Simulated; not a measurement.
**Simulated STM of V(100)-c(2x2)-Mn surface alloy**

Aim: Tersoff-Hamann images and vacuum spectra of V(100)-c(2x2)-Mn surface alloy.

Calculated with an electronic-structure code; plane-wave DFT, PBEsol, built-in PAW, in the first sound run; inputs show where later runs differ.

## 1. The starting structure

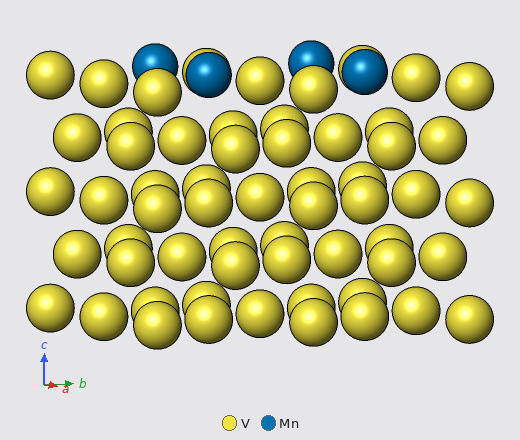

Start, viewed from the side, with the c axis up; vanadium yellow, manganese blue. 2×2×1 cells are drawn. Some periodic images of atoms are drawn too.

The cell holds 10 atoms: 9 V and 1 Mn. Its edges and angles: a = 4.271 Å, b = 4.271 Å, c = 23.340 Å, α = 90.0°, β = 90.0°, γ = 90.0°. Vacuum lies along c.

## 2. Relaxation

The structure is relaxed first, because levels and dipoles at a surface follow the positions of the outer atoms.

Contents of input.yaml:

```yaml
crystal:
  lattice:
    - [4.2709249584, 0.0, 0.0]
    - [0.0, 4.2709249584, 0.0]
    - [0.0, 0.0, 23.34]
  atoms:
    - { symbol: V, position: [0.0, 0.0, 0.3641816624] }
    - { symbol: V, position: [0.5, 0.5, 0.3641816624] }
    - { symbol: V, position: [0.0, 0.5, 0.4288774636] }
    - { symbol: V, position: [0.5, 0.0, 0.4288774636] }
    - { symbol: V, position: [0.0, 0.0, 0.4935732648] }
    - { symbol: V, position: [0.5, 0.5, 0.4935732648] }
    - { symbol: V, position: [0.0, 0.5, 0.558269066] }
    - { symbol: V, position: [0.5, 0.0, 0.558269066] }
    - { symbol: V, position: [0.0, 0.0, 0.6229648672] }
    - { symbol: Mn, position: [0.5, 0.5, 0.6358183376], spin: 3.5 }
magnetization:
  spin_polarized: true
kpoints:
  mp_grid: { grid: [7, 7, 1] }
hamiltonian:
  xc: pbesol
scf:
  occupations: { method: fermi_dirac, width: 0.1 }
  convergence: { dr2_threshold: 1.0e-08 }
efield:
  axis: 3
  dipole_correction: true
  ramp_position: 0.97
  ramp_width: 0.06
relax:
  f_tol: 0.015
  max_steps: 90
  constraints: [{ sites: [0, 1, 2, 3] }]
output:
  write_potential: true
  write_density: true
  volumetric_format: npy
```

The run is started by

```sh
dft run input.yaml --threads 4 --pin off --max-ram 6144MiB --backend cpu --events-out ev --progress --plain --runs-dir out
```

Numbers of over 12 decimals in the logs are rounded to 6 here.

The log of the run:

```text
Engine: dft, x86_64-unknown-linux-gnu
Pseudopotentials: kind: paw
Pseudopotential: V, paw, valence charge 13, recommended cutoff 420 eV (normal), V.paw
Pseudopotential: Mn, paw, valence charge 15, recommended cutoff 420 eV (normal), Mn.paw
Functional definition: PBEsol
  exchange = pbesol_x
  correlation = pbesol_c
Crystal: 10 atoms, lattice volume = 425.740 Å³
Basis set: ecut = 420 eV, 8295 PW (Γ), exchange–correlation on 60×60×320 points (8 copies of the dense FFT grid, shifted against one another)
Bands: 82, of which v1, the nominal top of the filled ones, is band 66 counted from 1 (65 counted from 0)
Symmetry: 8 space group operations
k-points: 10 of 49
Non-local potential: V, projectors of the file, l = 0: 3, l = 1: 2, l = 2: 3, l = 3: 1
Non-local potential: Mn, projectors of the file, l = 0: 3, l = 1: 2, l = 2: 3, l = 3: 1
PAW form: soft (Blöchl's): semilocal exchange-correlation on the pseudo side does not see the compensation charge
PAW frozen core: V, regenerated for the run's functional, and the local potential with it (the file was generated under x = pbe(κ = 0.804, μ = 0.219515), c = pbe(β = 0.066725))
PAW frozen core: Mn, regenerated for the run's functional, and the local potential with it (the file was generated under x = pbe(κ = 0.804, μ = 0.219515), c = pbe(β = 0.066725))
PAW one-centre angular grid: V, 590 points (default); XC on 64 Gauss nodes
PAW one-centre angular grid: Mn, 590 points (default); XC on 64 Gauss nodes
Initial density: superposition of atomic densities (neutral atoms: chi_scale 0, normalization atom)
Starting moments: Σ|m| = 3.5 μB on 1 of 10 sites
Initial wavefunctions: pseudopotential atomic-orbital guess
Functional: x = pbesol(κ = 0.804, μ = 0.123457), c = pbesol(β = 0.046)
SCF iter   1: F=—  HF=-29843.831882 eV  |F-HF|=—  |Δ(HF+E_count)|=         —  Δρ=4.70e-2 (↑4.57e-2 ↓4.70e-2)  dr2=2.30e2  dr2_m=9.13e-2  M=3.175 μB ∫|m|=4.209 μB  β_m=1.00  ethr=3.10e-3  p=0.000 e·Å  D=1.70e-7 V/Å  ΔV_dip=-0.00 eV  dr2_dipole=1.27e-3  V_vac-E_F(+/−)=8.73/8.73 eV  ⟨swp⟩=10.2  Hψ=8272  notcnv=0
Mixer restart at iter 1: flushing history
efield: sawtooth ramp at fractional position 0.9700 (set: `efield.ramp_position`, or a place that a band, a saddle search or an elastic batch's reference lends), width 0.0600; the density the first Hamiltonian is built on has a dipole p = 0.000 e·Å; the dipole correction subtracts the counter field D = 1.70e-7 V/Å, which shifts the + side's vacuum level by -0.00 eV against the − side's; the planar-averaged density in the ramp window peaks in size at 3.8e-6 e/Å³
preconditioner: auto → LDOS  [metal: Δε(μ)=0.016 eV  Ē_g=3.486 eV  σ=0.100 eV  W_gap=0.04  n_scr=96 (ndim 8)  ℏωp=13.0 eV  f_vac=0.566  D(μ)=11.80/eV (n_scr^D=96)]
spin=Collinear: LDOS preconditioning applied to the charge; magnetization (m = ρ↑ − ρ↓) channel mixes plain (no charge-response kernel on spin).
SCF iter   2: F=—  HF=-29831.356950 eV  |F-HF|=—  |Δ(HF+E_count)|=    1.25e1  Δρ=2.17e-2 (↑1.98e-2 ↓2.17e-2)  dr2=5.98e1  dr2_m=5.70e-2  M=2.811 μB ∫|m|=4.860 μB  β_m=0.36  ethr=3.10e-3  p=-0.177 e·Å  D=-7.54e-2 V/Å  ΔV_dip=1.76 eV  dr2_dipole=1.24e1  V_vac-E_F(+/−)=6.81/5.04 eV  ⟨swp⟩=5.5  Hψ=4185  notcnv=0
density mixer auto → msr1: a metal under ldos (density of states about μ 3.11 of a free-electron gas's, 96 screened modes)
SCF iter   3: F=—  HF=-29829.396222 eV  |F-HF|=—  |Δ(HF+E_count)|=    1.96e0  Δρ=1.47e-2 (↑1.20e-2 ↓1.47e-2)  dr2=2.22e1  dr2_m=4.74e-2  M=2.889 μB ∫|m|=5.022 μB  β_m=0.55  ethr=3.10e-3  p=-0.077 e·Å  D=-3.28e-2 V/Å  ΔV_dip=0.77 eV  dr2_dipole=7.66e0  V_vac-E_F(+/−)=5.09/4.33 eV  ⟨swp⟩=4.6  Hψ=3106  notcnv=0
SCF iter   4: F=—  HF=-29829.156797 eV  |F-HF|=—  |Δ(HF+E_count)|=   2.39e-1  Δρ=6.98e-3 (↑4.83e-3 ↓6.98e-3)  dr2=3.78e0  dr2_m=1.91e-2  M=3.140 μB ∫|m|=5.059 μB  β_m=0.51  ethr=3.10e-3  p=0.051 e·Å  D=2.16e-2 V/Å  ΔV_dip=-0.50 eV  dr2_dipole=4.11e-4  V_vac-E_F(+/−)=4.06/4.57 eV  ⟨swp⟩=4.7  Hψ=2485  notcnv=0
SCF iter   5: F=—  HF=-29829.025913 eV  |F-HF|=—  |Δ(HF+E_count)|=   1.31e-1  Δρ=2.51e-3 (↑1.73e-3 ↓2.51e-3)  dr2=1.96e-1  dr2_m=6.88e-3  M=3.170 μB ∫|m|=5.174 μB  β_m=0.58  ethr=2.86e-3  p=0.056 e·Å  D=2.39e-2 V/Å  ΔV_dip=-0.56 eV  dr2_dipole=2.31e-2  V_vac-E_F(+/−)=3.56/4.12 eV  ⟨swp⟩=2.8  Hψ=2085  notcnv=0
SCF iter   6: F=—  HF=-29829.027905 eV  |F-HF|=—  |Δ(HF+E_count)|=         —  Δρ=1.68e-3 (↑1.48e-3 ↓1.68e-3)  dr2=2.32e-2  dr2_m=7.45e-3  M=3.198 μB ∫|m|=5.308 μB  β_m=0.58  ethr=1.49e-4  p=0.036 e·Å  D=1.51e-2 V/Å  ΔV_dip=-0.35 eV  dr2_dipole=4.12e-3  V_vac-E_F(+/−)=3.60/3.95 eV  ⟨swp⟩=3.6  Hψ=2727  notcnv=0
SCF iter   7: F=—  HF=-29829.031132 eV  |F-HF|=—  |Δ(HF+E_count)|=   3.23e-3  Δρ=1.42e-3 (↑8.41e-4 ↓1.42e-3)  dr2=4.94e-2  dr2_m=3.66e-3  M=3.197 μB ∫|m|=5.396 μB  β_m=0.79  ethr=1.75e-5  p=0.023 e·Å  D=9.87e-3 V/Å  ΔV_dip=-0.23 eV  dr2_dipole=2.03e-2  V_vac-E_F(+/−)=3.68/3.91 eV  ⟨swp⟩=1.9  Hψ=2154  notcnv=0
SCF iter   8: F=—  HF=-29829.034108 eV  |F-HF|=—  |Δ(HF+E_count)|=   2.98e-3  Δρ=1.21e-3 (↑1.21e-3 ↓8.67e-4)  dr2=1.44e-2  dr2_m=3.74e-3  M=3.205 μB ∫|m|=5.576 μB  β_m=0.63  ethr=1.75e-5  p=0.029 e·Å  D=1.22e-2 V/Å  ΔV_dip=-0.28 eV  dr2_dipole=6.74e-3  V_vac-E_F(+/−)=3.65/3.94 eV  ⟨swp⟩=2.0  Hψ=1977  notcnv=0
SCF iter   9: F=—  HF=-29829.037563 eV  |F-HF|=—  |Δ(HF+E_count)|=   3.45e-3  Δρ=1.34e-3 (↑1.13e-3 ↓1.34e-3)  dr2=4.08e-3  dr2_m=5.31e-3  M=3.198 μB ∫|m|=5.762 μB  β_m=0.52  ethr=1.09e-5  p=0.023 e·Å  D=9.63e-3 V/Å  ΔV_dip=-0.22 eV  dr2_dipole=3.65e-4  V_vac-E_F(+/−)=3.69/3.91 eV  ⟨swp⟩=2.0  Hψ=2161  notcnv=0
SCF iter  10: F=-29829.051191 eV  HF=-29829.068270 eV  |F-HF|=1.71e-2  |Δ(HF+E_count)|=         —  Δρ=4.56e-3 (↑4.52e-3 ↓4.56e-3)  dr2=2.45e-3  dr2_m=8.00e-2  M=3.201 μB ∫|m|=6.434 μB  β_m=0.95  ethr=3.09e-6  p=0.023 e·Å  D=9.70e-3 V/Å  ΔV_dip=-0.23 eV  dr2_dipole=6.99e-5  V_vac-E_F(+/−)=3.68/3.91 eV  ⟨swp⟩=3.1  Hψ=3283  notcnv=0
SCF iter  11: F=—  HF=-29829.091358 eV  |F-HF|=—  |Δ(HF+E_count)|=   2.31e-2  Δρ=5.30e-3 (↑5.13e-3 ↓5.30e-3)  dr2=3.52e-3  dr2_m=1.06e-1  M=3.225 μB ∫|m|=7.077 μB  β_m=0.97  ethr=1.86e-6  p=0.023 e·Å  D=9.83e-3 V/Å  ΔV_dip=-0.23 eV  dr2_dipole=1.43e-4  V_vac-E_F(+/−)=3.69/3.92 eV  ⟨swp⟩=3.5  Hψ=3845  notcnv=0
SCF iter  12: F=—  HF=-29829.093234 eV  |F-HF|=—  |Δ(HF+E_count)|=   1.88e-3  Δρ=5.34e-3 (↑5.11e-3 ↓5.34e-3)  dr2=7.22e-3  dr2_m=1.05e-1  M=3.227 μB ∫|m|=7.135 μB  β_m=0.22  ethr=1.86e-6  p=0.023 e·Å  D=9.76e-3 V/Å  ΔV_dip=-0.23 eV  dr2_dipole=1.61e-4  V_vac-E_F(+/−)=3.69/3.92 eV  ⟨swp⟩=2.0  Hψ=2149  notcnv=0
[...]
preconditioner: auto → LDOS  [metal: Δε(μ)=0.024 eV  Ē_g=2.886 eV  σ=0.100 eV  W_gap=0.06  n_scr=40 (ndim 8)  ℏωp=13.0 eV  f_vac=0.606  D(μ)=11.22/eV (n_scr^D=80)]
spin=Collinear: LDOS preconditioning applied to the charge; magnetization (m = ρ↑ − ρ↓) channel mixes plain (no charge-response kernel on spin).
SCF iter   2: F=—  HF=-29830.106292 eV  |F-HF|=—  |Δ(HF+E_count)|=   9.28e-5  Δρ=3.41e-5 (↑3.41e-5 ↓2.94e-5)  dr2=2.52e-5  dr2_m=1.13e-6  M=1.910 μB ∫|m|=8.035 μB  β_m=0.38  ethr=8.00e-8  p=0.005 e·Å  D=2.30e-3 V/Å  ΔV_dip=-0.05 eV  dr2_dipole=8.65e-7  V_vac-E_F(+/−)=3.84/3.90 eV  ⟨swp⟩=1.8  Hψ=2028  notcnv=0
density mixer auto → msr1: a metal under ldos (density of states about μ 3.07 of a free-electron gas's, 96 screened modes)
SCF iter   3: F=—  HF=-29830.106293 eV  |F-HF|=—  |Δ(HF+E_count)|=   1.03e-6  Δρ=2.49e-5 (↑2.49e-5 ↓2.14e-5)  dr2=2.37e-6  dr2_m=1.73e-6  M=1.909 μB ∫|m|=8.033 μB  β_m=0.69  ethr=1.91e-8  p=0.005 e·Å  D=2.30e-3 V/Å  ΔV_dip=-0.05 eV  dr2_dipole=1.93e-7  V_vac-E_F(+/−)=3.84/3.90 eV  ⟨swp⟩=2.2  Hψ=2154  notcnv=0
SCF iter   4: F=—  HF=-29830.106294 eV  |F-HF|=—  |Δ(HF+E_count)|=   1.23e-6  Δρ=8.74e-6 (↑8.74e-6 ↓7.06e-6)  dr2=8.09e-7  dr2_m=1.63e-7  M=1.909 μB ∫|m|=8.032 μB  β_m=0.79  ethr=1.80e-9  p=0.005 e·Å  D=2.27e-3 V/Å  ΔV_dip=-0.05 eV  dr2_dipole=4.25e-8  V_vac-E_F(+/−)=3.84/3.90 eV  ⟨swp⟩=2.6  Hψ=2416  notcnv=0
SCF iter   5: F=—  HF=-29830.106294 eV  |F-HF|=—  |Δ(HF+E_count)|=   6.26e-8  Δρ=5.13e-6 (↑5.13e-6 ↓4.84e-6)  dr2=2.43e-7  dr2_m=5.48e-8  M=1.908 μB ∫|m|=8.032 μB  β_m=0.80  ethr=6.13e-10  p=0.005 e·Å  D=2.25e-3 V/Å  ΔV_dip=-0.05 eV  dr2_dipole=2.25e-8  V_vac-E_F(+/−)=3.84/3.90 eV  ⟨swp⟩=2.5  Hψ=2414  notcnv=0
SCF iter   6: F=—  HF=-29830.106294 eV  |F-HF|=—  |Δ(HF+E_count)|=   4.35e-9  Δρ=2.97e-6 (↑2.88e-6 ↓2.97e-6)  dr2=2.46e-8  dr2_m=2.99e-8  M=1.908 μB ∫|m|=8.031 μB  β_m=0.89  ethr=1.84e-10  p=0.005 e·Å  D=2.26e-3 V/Å  ΔV_dip=-0.05 eV  dr2_dipole=4.45e-9  V_vac-E_F(+/−)=3.84/3.90 eV  ⟨swp⟩=3.0  Hψ=2747  notcnv=0
SCF iter   7: F=—  HF=-29830.106294 eV  |F-HF|=—  |Δ(HF+E_count)|=   2.40e-8  Δρ=1.68e-6 (↑1.68e-6 ↓1.32e-6)  dr2=3.19e-8  dr2_m=5.04e-9  M=1.908 μB ∫|m|=8.031 μB  β_m=0.83  ethr=1.86e-11  p=0.005 e·Å  D=2.25e-3 V/Å  ΔV_dip=-0.05 eV  dr2_dipole=4.68e-9  V_vac-E_F(+/−)=3.84/3.90 eV  ⟨swp⟩=2.9  Hψ=3446  notcnv=0
SCF iter   8: F=—  HF=-29830.106294 eV  |F-HF|=—  |Δ(HF+E_count)|=  3.27e-11  Δρ=8.51e-7 (↑8.51e-7 ↓8.51e-7)  dr2=9.26e-9  dr2_m=1.18e-9  M=1.908 μB ∫|m|=8.031 μB  β_m=0.78  ethr=1.86e-11  p=0.005 e·Å  D=2.25e-3 V/Å  ΔV_dip=-0.05 eV  dr2_dipole=5.43e-10  V_vac-E_F(+/−)=3.84/3.90 eV  ⟨swp⟩=2.1  Hψ=2380  notcnv=0
SCF iter   9: F=-29830.106294 eV  HF=-29830.106294 eV  |F-HF|=4.78e-9  |Δ(HF+E_count)|=   3.03e-9  Δρ=4.51e-7 (↑4.37e-7 ↓4.51e-7)  dr2=5.26e-9  dr2_m=1.37e-10  M=1.908 μB ∫|m|=8.030 μB  ethr=7.01e-12  p=0.005 e·Å  D=2.25e-3 V/Å  ΔV_dip=-0.05 eV  dr2_dipole=1.44e-10  V_vac-E_F(+/−)=3.84/3.90 eV  ⟨swp⟩=6.8  Hψ=9822  notcnv=0
SCF 8 converged in 9 iterations: F = -29830.106294 eV  dr2 = 5.26e-9
relax step   8: F+E_penalty+E_count = -29830.10629445 eV  Δ(F+E_penalty+E_count) = -1.656e-5 eV  max|allowed force component| = 4.752e-4 eV/Å  Δτ_max = 0.0013 Å  (9 SCF iters, accepted)
NSCF: frozen V_eff on 10 k-points
the band table was solved once a step of the walk had ended and its energy, with any forces and stress, was formed, with the checks that follow a solve (7435 applications of the Hamiltonian). They found nothing against the state; the energy, forces and stress were not computed again (output.eigenvalues in the input reference)
WARN: The output density's exchange-correlation potential varies sharply where the density is thin. Do not read a vacuum level from v_tot or v_xc, or from such a field of the output density. On a cell that repeats whose density bears no net charge and no dipole along the vacuum's axis use v_es (v_loc + v_h of the components); under efield.dipole_correction with no amplitude use v_es + v_field, which holds any externa [...]
SCF converged after 9 iterations
Magnetization: 1.9081 μB (66.9540 up, 65.0460 down)
Absolute magnetization: 8.0787 μB (∫|ρ↑−ρ↓|, with the PAW one-centre terms)
Spin contamination: 1.9074 ħ² per cell (⟨S²⟩ above its minimum at these occupations)
Per-site moments (μB) at R_I (Å): [(1.289026, 1.078851), (-1.305949, 1.078851), (-0.00226695, 1.046378), (-0.00226695, 1.046378), (-0.263269, 1.061262), (0.257333, 1.046378), (-0.420944, 0.999342), (-0.420944, 0.999342), (0.616284, 1.017678), (2.083890, 0.999342)]
Free energy (F): -29830.106294 eV
Harris-Foulkes:  -29830.106294 eV  (|F-HF|=4.78e-9)
Internal energy: -29829.720109 eV  (E = F + TS)
E sigma→0 (E₀):  -29829.913202 eV
Entropy (-TS):   -0.386185 eV (-38.619 meV/atom)
Fermi energy:    2.710836 eV
Dipole field:    D = 0.002266 V/Å  (p = 0.005331 e·Å, saw-weighted, corrected)
Work function:   Φ+ = 3.8430 eV   Φ− = 3.8959 eV
Levels:          The Fermi level and band energies are counted from a zero that moves with the ramp; work functions are not
--- Per-component energies (eV) ---
  E_band       = -3347.415888
  E_kinetic    = 3320.778713
  E_local      = -173386.687622  (includes V_loc(G=0)·N_el)
  E_nonlocal   = -142.920093
  E_hartree    = 85279.308068
  E_xc         = -1269.481745
  E_vxc        = -1617.192985  (∫ρ·V_xc dr)
  E_paw        = -11051.918040  (= ΣΔE_a)
  E_vpaw       = -2080.073099  (= ΣTr[D̂ρ^β])
  E_aug_tail   = 0.002330  (compensation charges beyond the density's cutoff)
  E_efield     = 0.000006  (sawtooth field / dipole correction)
  E_vefield    = 0.070578  (∫n·V_field dr)
  E_ewald      = 67419.681512
  E_core_change = 1.516762  (= ΣΔE_core)
  E_smearing   = -0.386185  (= −TS)
  E_closure    = 0.000000  (closes the sum)
  Σ components = -29830.106294   (vs F -29830.106294, Δ=0.00e0)
--- Forces (eV/Å), atoms counted from 1 ---
  atom   1  V     -0.00000000     0.00000000     1.18141560
  atom   2  V     -0.00000000     0.00000000     1.24033820
  atom   3  V      0.00000000     0.00000000    -1.21094258
  atom   4  V     -0.00000000     0.00000000    -1.21094258
  atom   5  V     -0.00000000     0.00000000    -0.00047518
  atom   6  V      0.00000000     0.00000000     0.00038670
  atom   7  V      0.00000000     0.00000000     0.00006032
  atom   8  V      0.00000000     0.00000000     0.00006032
  atom   9  V      0.00000000     0.00000000     0.00019106
  atom  10  Mn    -0.00000000     0.00000000    -0.00013108
  max |Σ_I F_I| component: 3.92e-5 eV/Å
--- Band table (eV; the first three rows and the last of 20) ---
  k-point 0 ↑: bands = [... 62 lower, 2.3176, 2.6018, 2.6018, 2.6903, 3.0546, 3.0546, 3.1554, 3.2108, ... 12 higher]
  k-point 1 ↑: bands = [... 62 lower, 2.2806, 2.5010, 2.5615, 2.6590, 2.7506, 2.8966, 3.0776, 3.1051, ... 12 higher]
  k-point 2 ↑: bands = [... 62 lower, 2.1331, 2.1720, 2.3157, 2.3192, 2.5428, 2.7991, 2.8546, 3.0020, ... 12 higher]
  k-point 9 ↓: bands = [... 62 lower, 2.3785, 2.4321, 2.6458, 2.7290, 3.0754, 3.1051, 3.1974, 3.5046, ... 12 higher]
--- Relaxed structure (8 steps of the walk, 8 accepted, 0 SCFs on fresh bases) ---
  F+E_penalty+E_count = -29830.10629445 eV   max|allowed force component| = 4.752e-4 eV/Å
  atoms:
    - { symbol: V, position: [0.0, 0.0, 0.3641816624] }
    - { symbol: V, position: [0.500000, 0.500000, 0.3641816624] }
    - { symbol: V, position: [0.0, 0.500000, 0.4288774636] }
    - { symbol: V, position: [0.500000, 0.0, 0.4288774636] }
    - { symbol: V, position: [0, 0.0, 0.490355] }
    - { symbol: V, position: [0.500000, 0.500000, 0.487538] }
    - { symbol: V, position: [0, 0.500000, 0.553893] }
    - { symbol: V, position: [0.500000, 0.0, 0.553893] }
    - { symbol: V, position: [0, 0.0, 0.606826] }
    - { symbol: Mn, position: [0.500000, 0.500000, 0.602912] }
```

Run time: 77 s. Hardware: 4 threads of AMD EPYC 9R45 (Zen 5), shared host; peak memory 1.4 GiB.

Step by step:

```
step  energy less that of the first step (eV)  largest force component (eV/Å)
   1                                   0.0000                          1.7077
   2                                  -0.4151                          1.3965
   3                                  -0.6996                          1.0233
   4                                  -0.8780                          0.4783
   5                                  -0.9507                          0.1382
   6                                  -0.9534                          0.0302
   7                                  -0.9535                          0.0165
   8                                  -0.9535                          0.0005
```

Forces are held to the 8 operations that the run works with; a distortion that breaks them can't arise in this run.

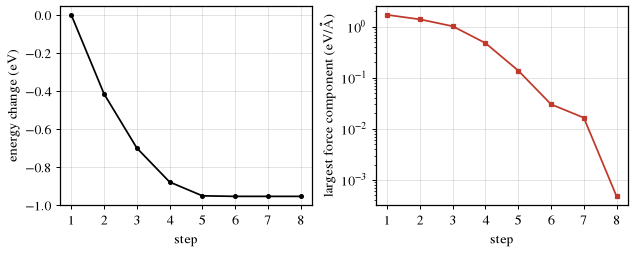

Energy and largest force along the relaxation.

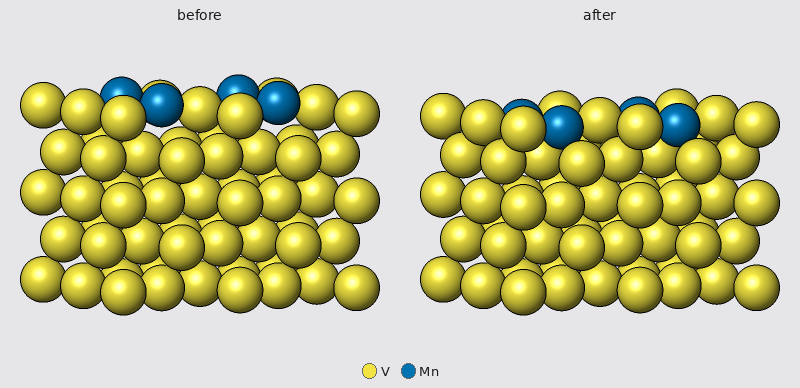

The structure before and after the relaxation, drawn at the same scale.

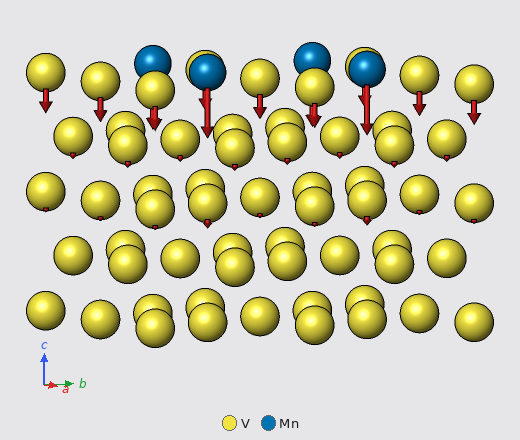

Displacements in the relaxation, exaggerated; the longest in the cell stands for 0.77 Å. 2×2×1 cells are drawn. Some periodic images of atoms are drawn too.

The atoms that moved most (Å):

```
atom     dx     dy      dz  length
Mn10  0.000  0.000  -0.768   0.768
  V9  0.000  0.000  -0.377   0.377
  V6  0.000  0.000  -0.141   0.141
  V7  0.000  0.000  -0.102   0.102
  V8  0.000  0.000  -0.102   0.102
  V5  0.000  0.000  -0.075   0.075
```

This step gave:

```yaml
energy_at_zero_smearing: -29829.9132 eV
total_moment: 1.908 μB
work_function_upper_face: 3.843 eV
work_function_lower_face: 3.896 eV
dipole_along_the_normal: 0.005331 e·Å
step_between_the_vacuum_levels: -0.05289 eV
```

Site moment by atom:

```
atom  site moment (μB)
  V1              1.29
  V2             -1.31
  V3              0.00
  V4              0.00
  V5             -0.26
  V6              0.26
  V7             -0.42
  V8             -0.42
  V9              0.62
Mn10              2.08
```

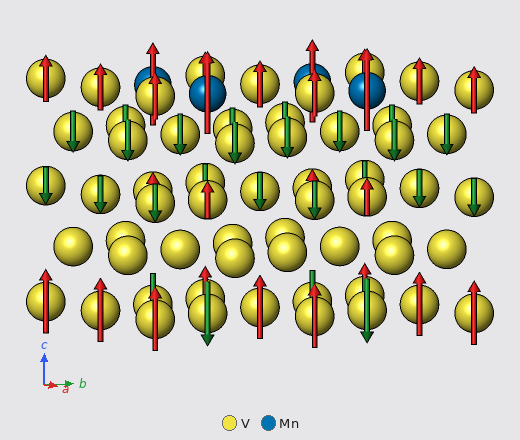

Site moment as arrows, the longest 2.08 μB. Up and down stand for the sign. Arrows give size and sign along the axis of quantisation, drawn up and down the page. Each arrow also spans its atom, so small moments look longer than they are. The two directions have two colours. 2×2×1 cells are drawn. Some periodic images of atoms are drawn too.

The relaxation took 8 steps and lowered the energy by 0.95 eV; the largest force on the free atoms ends at 4.7e-4 eV/Å.

The work function of the upper face is 3.84 eV.

[end of part 1 of 3]

[Logs are printed without paths, hosts, clocks, repeated set-up lines and the standing remarks that a program may print on its own settings, such as how far it seeks lower states.]

[Hosts, paths, dates, database ids (printed as entryN), source tags and the programs' standing remarks are cut or masked in the printed files.]
